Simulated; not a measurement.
**SiH3Cl: molecular dynamics (part 1 of 2)**

System: SiH3Cl.
Method: RKS r2SCAN-D4/def2-SVP.

It belongs to a series of runs on one base structure; here: dynamics from the start. Figures and captions count atoms from 1; the log counts them from 0 in places.

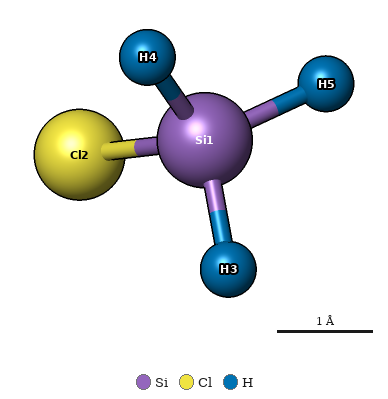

Fig. 1: The input geometry (ball-and-stick view, seen at a tilt; atoms are numbered from 1 in the order of the input). Bond lengths as drawn: Cl–Si 2.07 Å and H–Si 1.49 Å.

## Input
```yaml
crystal:
  periodic: [false, false, false]
  atoms:
    - { symbol: Si, position_ang: [0.000299, 0.0, 0.009535] }
    - { symbol: Cl, position_ang: [7.5e-05, 0.0, 2.080945] }
    - { symbol: H, position_ang: [1.408084, 0.0, -0.472887] }
    - { symbol: H, position_ang: [-0.703529, 1.219132, -0.473097] }
    - { symbol: H, position_ang: [-0.703529, -1.219132, -0.473097] }
basis:
  gaussian: { orbitals: def2-SVP }
hamiltonian:
  xc: r2scan
  dispersion: d4
md:
  timestep: 0.5
  n_steps: 100
  ensemble: nve
  temperature: 300.0
  initial_velocities: maxwell_boltzmann
  seed: 582850
```

Machine: 1 thread of Arm Neoverse V1, 24 GiB of memory available, shared host.

Launched with:
```bash
dft run input.yaml --threads 1 --pin off --max-ram 2048MiB --backend cpu --events-out ev --progress --plain --runs-dir out
```

## Log
```
Engine: dft, aarch64-unknown-linux-gnu
Functional definition: r2SCAN
  parameter k0 = 0.174
  parameter k1 = 0.065
  parameter a1 = 4.9479
  exchange = r2scan_x(k0 = k0, k1 = k1, a1 = a1)
  correlation = r2scan_c
565 factors; their error is unknown
mean field evaluation 1: about -20441.8784 eV, gradient 9.0e0 eV
mean field evaluation 2: about -20442.1297 eV, gradient 3.6e0 eV
mean field evaluation 4: about -20442.1642 eV, gradient 1.7e-1 eV
mean field evaluation 8: about -20442.1177 eV, gradient 1.4e-2 eV
mean field -20442.11767055 eV, -751.2339682276 hartree, gradient 7.2e-6 eV, S^2 0.000000; 0 other end points of the search recorded, 0 dependent functions left out
the calculation of the forces begins
reference -20442.11767742 eV, -751.2339684803 hartree; 17, 17 occupied and 34, 34 virtual orbitals, 565 factors
md step     0: t =     0.00 fs  T =   300.0 K  F+E_penalty+E_count = -20442.13394902 eV  E_kin = 0.116334 eV  conserved = -20442.01761502 eV  (25 SCF iters)
these checks for a lower state are left out or cut short: starts, cluster_reference, orbital_swaps, neighbouring_geometries, increment
565 factors; their error is unknown
mean field evaluation 16: about -20442.1615 eV, gradient 5.2e-1 eV
mean field -20442.11545512 eV, -751.2338868120 hartree, gradient 6.6e-6 eV, S^2 0.000000; 0 other end points of the search recorded, 0 dependent functions left out
the calculation of the forces begins
reference -20442.11546199 eV, -751.2338870647 hartree; 17, 17 occupied and 34, 34 virtual orbitals, 565 factors
md step     1: t =     0.50 fs  T =   294.3 K  F+E_penalty+E_count = -20442.13173357 eV  E_kin = 0.114140 eV  conserved = -20442.01759370 eV  (28 SCF iters)
[... from here on the SCF iterations and repeated set-up lines of each step are left out, up to the last step ...]
md step     2: t =     1.00 fs  T =   278.2 K  F+E_penalty+E_count = -20442.12543059 eV  E_kin = 0.107899 eV  conserved = -20442.01753112 eV  (28 SCF iters)
md step     3: t =     1.50 fs  T =   254.3 K  F+E_penalty+E_count = -20442.11603190 eV  E_kin = 0.098594 eV  conserved = -20442.01743787 eV  (27 SCF iters)
md step     4: t =     2.00 fs  T =   226.1 K  F+E_penalty+E_count = -20442.10501641 eV  E_kin = 0.087687 eV  conserved = -20442.01732973 eV  (28 SCF iters)
md step     5: t =     2.50 fs  T =   198.2 K  F+E_penalty+E_count = -20442.09408826 eV  E_kin = 0.076860 eV  conserved = -20442.01722790 eV  (28 SCF iters)
md step     6: t =     3.00 fs  T =   174.6 K  F+E_penalty+E_count = -20442.08484942 eV  E_kin = 0.067697 eV  conserved = -20442.01715267 eV  (27 SCF iters)
md step     7: t =     3.50 fs  T =   158.2 K  F+E_penalty+E_count = -20442.07848376 eV  E_kin = 0.061365 eV  conserved = -20442.01711875 eV  (28 SCF iters)
md step     8: t =     4.00 fs  T =   150.6 K  F+E_penalty+E_count = -20442.07552795 eV  E_kin = 0.058397 eV  conserved = -20442.01713139 eV  (27 SCF iters)
md step     9: t =     4.50 fs  T =   151.1 K  F+E_penalty+E_count = -20442.07578832 eV  E_kin = 0.058603 eV  conserved = -20442.01718523 eV  (27 SCF iters)
md step    10: t =     5.00 fs  T =   157.7 K  F+E_penalty+E_count = -20442.07842141 eV  E_kin = 0.061155 eV  conserved = -20442.01726642 eV  (28 SCF iters)
md step    11: t =     5.50 fs  T =   167.1 K  F+E_penalty+E_count = -20442.08214720 eV  E_kin = 0.064790 eV  conserved = -20442.01735689 eV  (27 SCF iters)
md step    12: t =     6.00 fs  T =   175.6 K  F+E_penalty+E_count = -20442.08553035 eV  E_kin = 0.068091 eV  conserved = -20442.01743902 eV  (28 SCF iters)
md step    13: t =     6.50 fs  T =   179.9 K  F+E_penalty+E_count = -20442.08725820 eV  E_kin = 0.069759 eV  conserved = -20442.01749924 eV  (27 SCF iters)
md step    14: t =     7.00 fs  T =   177.5 K  F+E_penalty+E_count = -20442.08635988 eV  E_kin = 0.068831 eV  conserved = -20442.01752872 eV  (27 SCF iters)
md step    15: t =     7.50 fs  T =   167.2 K  F+E_penalty+E_count = -20442.08234596 eV  E_kin = 0.064821 eV  conserved = -20442.01752525 eV  (28 SCF iters)
md step    16: t =     8.00 fs  T =   149.0 K  F+E_penalty+E_count = -20442.07526217 eV  E_kin = 0.057772 eV  conserved = -20442.01748984 eV  (28 SCF iters)
md step    17: t =     8.50 fs  T =   124.4 K  F+E_penalty+E_count = -20442.06567555 eV  E_kin = 0.048249 eV  conserved = -20442.01742623 eV  (27 SCF iters)
md step    18: t =     9.00 fs  T =    96.1 K  F+E_penalty+E_count = -20442.05460087 eV  E_kin = 0.037258 eV  conserved = -20442.01734304 eV  (24 SCF iters)
md step    19: t =     9.50 fs  T =    67.3 K  F+E_penalty+E_count = -20442.04336436 eV  E_kin = 0.026112 eV  conserved = -20442.01725204 eV  (29 SCF iters)
md step    20: t =    10.00 fs  T =    41.9 K  F+E_penalty+E_count = -20442.03341502 eV  E_kin = 0.016248 eV  conserved = -20442.01716738 eV  (29 SCF iters)
md step    21: t =    10.50 fs  T =    23.2 K  F+E_penalty+E_count = -20442.02609735 eV  E_kin = 0.008993 eV  conserved = -20442.01710390 eV  (21 SCF iters)
md step    22: t =    11.00 fs  T =    13.8 K  F+E_penalty+E_count = -20442.02241612 eV  E_kin = 0.005342 eV  conserved = -20442.01707419 eV  (21 SCF iters)
md step    23: t =    11.50 fs  T =    14.8 K  F+E_penalty+E_count = -20442.02283939 eV  E_kin = 0.005754 eV  conserved = -20442.01708539 eV  (20 SCF iters)
md step    24: t =    12.00 fs  T =    25.9 K  F+E_penalty+E_count = -20442.02718851 eV  E_kin = 0.010052 eV  conserved = -20442.01713691 eV  (20 SCF iters)
md step    25: t =    12.50 fs  T =    44.9 K  F+E_penalty+E_count = -20442.03464931 eV  E_kin = 0.017429 eV  conserved = -20442.01722007 eV  (28 SCF iters)
md step    26: t =    13.00 fs  T =    68.6 K  F+E_penalty+E_count = -20442.04390931 eV  E_kin = 0.026589 eV  conserved = -20442.01731986 eV  (29 SCF iters)
md step    27: t =    13.50 fs  T =    92.8 K  F+E_penalty+E_count = -20442.05339452 eV  E_kin = 0.035976 eV  conserved = -20442.01741813 eV  (29 SCF iters)
md step    28: t =    14.00 fs  T =   113.6 K  F+E_penalty+E_count = -20442.06155530 eV  E_kin = 0.044059 eV  conserved = -20442.01749680 eV  (28 SCF iters)
md step    29: t =    14.50 fs  T =   127.9 K  F+E_penalty+E_count = -20442.06714811 eV  E_kin = 0.049606 eV  conserved = -20442.01754248 eV  (27 SCF iters)
md step    30: t =    15.00 fs  T =   133.9 K  F+E_penalty+E_count = -20442.06945759 eV  E_kin = 0.051911 eV  conserved = -20442.01754632 eV  (27 SCF iters)
md step    31: t =    15.50 fs  T =   131.3 K  F+E_penalty+E_count = -20442.06843041 eV  E_kin = 0.050923 eV  conserved = -20442.01750724 eV  (28 SCF iters)
md step    32: t =    16.00 fs  T =   121.9 K  F+E_penalty+E_count = -20442.06469140 eV  E_kin = 0.047259 eV  conserved = -20442.01743228 eV  (27 SCF iters)
md step    33: t =    16.50 fs  T =   108.6 K  F+E_penalty+E_count = -20442.05943430 eV  E_kin = 0.042100 eV  conserved = -20442.01733463 eV  (27 SCF iters)
md step    34: t =    17.00 fs  T =    95.3 K  F+E_penalty+E_count = -20442.05420095 eV  E_kin = 0.036967 eV  conserved = -20442.01723416 eV  (29 SCF iters)
md step    35: t =    17.50 fs  T =    86.2 K  F+E_penalty+E_count = -20442.05057292 eV  E_kin = 0.033421 eV  conserved = -20442.01715195 eV  (28 SCF iters)
md step    36: t =    18.00 fs  T =    84.4 K  F+E_penalty+E_count = -20442.04984287 eV  E_kin = 0.032737 eV  conserved = -20442.01710557 eV  (29 SCF iters)
md step    37: t =    18.50 fs  T =    91.9 K  F+E_penalty+E_count = -20442.05274047 eV  E_kin = 0.035636 eV  conserved = -20442.01710461 eV  (24 SCF iters)
md step    38: t =    19.00 fs  T =   108.7 K  F+E_penalty+E_count = -20442.05928330 eV  E_kin = 0.042135 eV  conserved = -20442.01714810 eV  (28 SCF iters)
md step    39: t =    19.50 fs  T =   133.0 K  F+E_penalty+E_count = -20442.06878959 eV  E_kin = 0.051564 eV  conserved = -20442.01722545 eV  (27 SCF iters)
md step    40: t =    20.00 fs  T =   161.7 K  F+E_penalty+E_count = -20442.08004102 eV  E_kin = 0.062721 eV  conserved = -20442.01731989 eV  (28 SCF iters)
md step    41: t =    20.50 fs  T =   191.2 K  F+E_penalty+E_count = -20442.09154249 eV  E_kin = 0.074129 eV  conserved = -20442.01741327 eV  (27 SCF iters)
md step    42: t =    21.00 fs  T =   217.4 K  F+E_penalty+E_count = -20442.10180659 eV  E_kin = 0.084316 eV  conserved = -20442.01749030 eV  (27 SCF iters)
md step    43: t =    21.50 fs  T =   237.4 K  F+E_penalty+E_count = -20442.10959854 eV  E_kin = 0.092058 eV  conserved = -20442.01754052 eV  (27 SCF iters)
md step    44: t =    22.00 fs  T =   249.0 K  F+E_penalty+E_count = -20442.11410548 eV  E_kin = 0.096547 eV  conserved = -20442.01755829 eV  (28 SCF iters)
md step    45: t =    22.50 fs  T =   251.4 K  F+E_penalty+E_count = -20442.11502705 eV  E_kin = 0.097483 eV  conserved = -20442.01754437 eV  (28 SCF iters)
md step    46: t =    23.00 fs  T =   245.2 K  F+E_penalty+E_count = -20442.11258613 eV  E_kin = 0.095086 eV  conserved = -20442.01750014 eV  (27 SCF iters)
md step    47: t =    23.50 fs  T =   232.2 K  F+E_penalty+E_count = -20442.10748869 eV  E_kin = 0.090057 eV  conserved = -20442.01743204 eV  (27 SCF iters)
md step    48: t =    24.00 fs  T =   215.3 K  F+E_penalty+E_count = -20442.10082288 eV  E_kin = 0.083474 eV  conserved = -20442.01734928 eV  (28 SCF iters)
md step    49: t =    24.50 fs  T =   197.6 K  F+E_penalty+E_count = -20442.09390823 eV  E_kin = 0.076644 eV  conserved = -20442.01726428 eV  (28 SCF iters)
md step    50: t =    25.00 fs  T =   182.9 K  F+E_penalty+E_count = -20442.08809680 eV  E_kin = 0.070906 eV  conserved = -20442.01719088 eV  (28 SCF iters)
md step    51: t =    25.50 fs  T =   173.8 K  F+E_penalty+E_count = -20442.08454906 eV  E_kin = 0.067406 eV  conserved = -20442.01714331 eV  (28 SCF iters)
md step    52: t =    26.00 fs  T =   172.5 K  F+E_penalty+E_count = -20442.08401548 eV  E_kin = 0.066884 eV  conserved = -20442.01713178 eV  (28 SCF iters)
md step    53: t =    26.50 fs  T =   179.3 K  F+E_penalty+E_count = -20442.08667570 eV  E_kin = 0.069515 eV  conserved = -20442.01716041 eV  (28 SCF iters)
md step    54: t =    27.00 fs  T =   193.0 K  F+E_penalty+E_count = -20442.09207573 eV  E_kin = 0.074850 eV  conserved = -20442.01722583 eV  (28 SCF iters)
md step    55: t =    27.50 fs  T =   211.1 K  F+E_penalty+E_count = -20442.09918637 eV  E_kin = 0.081870 eV  conserved = -20442.01731645 eV  (23 SCF iters)
md step    56: t =    28.00 fs  T =   229.9 K  F+E_penalty+E_count = -20442.10657992 eV  E_kin = 0.089164 eV  conserved = -20442.01741630 eV  (28 SCF iters)
md step    57: t =    28.50 fs  T =   245.4 K  F+E_penalty+E_count = -20442.11268518 eV  E_kin = 0.095178 eV  conserved = -20442.01750737 eV  (28 SCF iters)
md step    58: t =    29.00 fs  T =   254.0 K  F+E_penalty+E_count = -20442.11607208 eV  E_kin = 0.098499 eV  conserved = -20442.01757277 eV  (27 SCF iters)
md step    59: t =    29.50 fs  T =   253.0 K  F+E_penalty+E_count = -20442.11571474 eV  E_kin = 0.098114 eV  conserved = -20442.01760093 eV  (28 SCF iters)
md step    60: t =    30.00 fs  T =   241.4 K  F+E_penalty+E_count = -20442.11118508 eV  E_kin = 0.093600 eV  conserved = -20442.01758500 eV  (28 SCF iters)
md step    61: t =    30.50 fs  T =   219.8 K  F+E_penalty+E_count = -20442.10275386 eV  E_kin = 0.085228 eV  conserved = -20442.01752605 eV  (27 SCF iters)
md step    62: t =    31.00 fs  T =   190.7 K  F+E_penalty+E_count = -20442.09137033 eV  E_kin = 0.073937 eV  conserved = -20442.01743372 eV  (28 SCF iters)
md step    63: t =    31.50 fs  T =   157.8 K  F+E_penalty+E_count = -20442.07851409 eV  E_kin = 0.061191 eV  conserved = -20442.01732315 eV  (28 SCF iters)
md step    64: t =    32.00 fs  T =   125.7 K  F+E_penalty+E_count = -20442.06594078 eV  E_kin = 0.048725 eV  conserved = -20442.01721574 eV  (28 SCF iters)
md step    65: t =    32.50 fs  T =    98.6 K  F+E_penalty+E_count = -20442.05535029 eV  E_kin = 0.038217 eV  conserved = -20442.01713286 eV  (27 SCF iters)
md step    66: t =    33.00 fs  T =    79.8 K  F+E_penalty+E_count = -20442.04805262 eV  E_kin = 0.030962 eV  conserved = -20442.01709106 eV  (20 SCF iters)
md step    67: t =    33.50 fs  T =    71.2 K  F+E_penalty+E_count = -20442.04470972 eV  E_kin = 0.027612 eV  conserved = -20442.01709758 eV  (20 SCF iters)
md step    68: t =    34.00 fs  T =    72.4 K  F+E_penalty+E_count = -20442.04522188 eV  E_kin = 0.028073 eV  conserved = -20442.01714861 eV  (21 SCF iters)
md step    69: t =    34.50 fs  T =    81.4 K  F+E_penalty+E_count = -20442.04878532 eV  E_kin = 0.031554 eV  conserved = -20442.01723085 eV  (28 SCF iters)
md step    70: t =    35.00 fs  T =    94.8 K  F+E_penalty+E_count = -20442.05409729 eV  E_kin = 0.036771 eV  conserved = -20442.01732583 eV  (28 SCF iters)
md step    71: t =    35.50 fs  T =   108.9 K  F+E_penalty+E_count = -20442.05964418 eV  E_kin = 0.042229 eV  conserved = -20442.01741488 eV  (28 SCF iters)
md step    72: t =    36.00 fs  T =   119.9 K  F+E_penalty+E_count = -20442.06399679 eV  E_kin = 0.046514 eV  conserved = -20442.01748304 eV  (27 SCF iters)
md step    73: t =    36.50 fs  T =   125.2 K  F+E_penalty+E_count = -20442.06605120 eV  E_kin = 0.048531 eV  conserved = -20442.01752022 eV  (23 SCF iters)
md step    74: t =    37.00 fs  T =   122.9 K  F+E_penalty+E_count = -20442.06518808 eV  E_kin = 0.047665 eV  conserved = -20442.01752354 eV  (27 SCF iters)
md step    75: t =    37.50 fs  T =   113.1 K  F+E_penalty+E_count = -20442.06133785 eV  E_kin = 0.043844 eV  conserved = -20442.01749387 eV  (27 SCF iters)
md step    76: t =    38.00 fs  T =    96.8 K  F+E_penalty+E_count = -20442.05497153 eV  E_kin = 0.037537 eV  conserved = -20442.01743461 eV  (28 SCF iters)
md step    77: t =    38.50 fs  T =    76.5 K  F+E_penalty+E_count = -20442.04703185 eV  E_kin = 0.029678 eV  conserved = -20442.01735405 eV  (29 SCF iters)
md step    78: t =    39.00 fs  T =    55.5 K  F+E_penalty+E_count = -20442.03880234 eV  E_kin = 0.021539 eV  conserved = -20442.01726358 eV  (29 SCF iters)
md step    79: t =    39.50 fs  T =    37.5 K  F+E_penalty+E_count = -20442.03172421 eV  E_kin = 0.014547 eV  conserved = -20442.01717709 eV  (29 SCF iters)
md step    80: t =    40.00 fs  T =    25.9 K  F+E_penalty+E_count = -20442.02717183 eV  E_kin = 0.010063 eV  conserved = -20442.01710932 eV  (21 SCF iters)
md step    81: t =    40.50 fs  T =    23.6 K  F+E_penalty+E_count = -20442.02621555 eV  E_kin = 0.009142 eV  conserved = -20442.01707402 eV  (22 SCF iters)
md step    82: t =    41.00 fs  T =    31.8 K  F+E_penalty+E_count = -20442.02941176 eV  E_kin = 0.012332 eV  conserved = -20442.01707938 eV  (20 SCF iters)
md step    83: t =    41.50 fs  T =    50.4 K  F+E_penalty+E_count = -20442.03667338 eV  E_kin = 0.019547 eV  conserved = -20442.01712676 eV  (21 SCF iters)
md step    84: t =    42.00 fs  T =    77.5 K  F+E_penalty+E_count = -20442.04725336 eV  E_kin = 0.030045 eV  conserved = -20442.01720864 eV  (28 SCF iters)
md step    85: t =    42.50 fs  T =   109.7 K  F+E_penalty+E_count = -20442.05985797 eV  E_kin = 0.042547 eV  conserved = -20442.01731141 eV  (28 SCF iters)
md step    86: t =    43.00 fs  T =   143.0 K  F+E_penalty+E_count = -20442.07286499 eV  E_kin = 0.055448 eV  conserved = -20442.01741723 eV  (27 SCF iters)
md step    87: t =    43.50 fs  T =   173.0 K  F+E_penalty+E_count = -20442.08460532 eV  E_kin = 0.067098 eV  conserved = -20442.01750745 eV  (28 SCF iters)
md step    88: t =    44.00 fs  T =   196.2 K  F+E_penalty+E_count = -20442.09365404 eV  E_kin = 0.076087 eV  conserved = -20442.01756728 eV  (27 SCF iters)
md step    89: t =    44.50 fs  T =   210.1 K  F+E_penalty+E_count = -20442.09907487 eV  E_kin = 0.081489 eV  conserved = -20442.01758582 eV  (27 SCF iters)
md step    90: t =    45.00 fs  T =   214.1 K  F+E_penalty+E_count = -20442.10058736 eV  E_kin = 0.083028 eV  conserved = -20442.01755942 eV  (27 SCF iters)
md step    91: t =    45.50 fs  T =   209.2 K  F+E_penalty+E_count = -20442.09862191 eV  E_kin = 0.081130 eV  conserved = -20442.01749232 eV  (23 SCF iters)
```

Run time: the r2SCAN-D4/def2-SVP dynamics run behind this (5 atoms in its input) took 3.1 min of wall time on one thread of Arm Neoverse V1. The machine was shared with other jobs. The program was a development build.
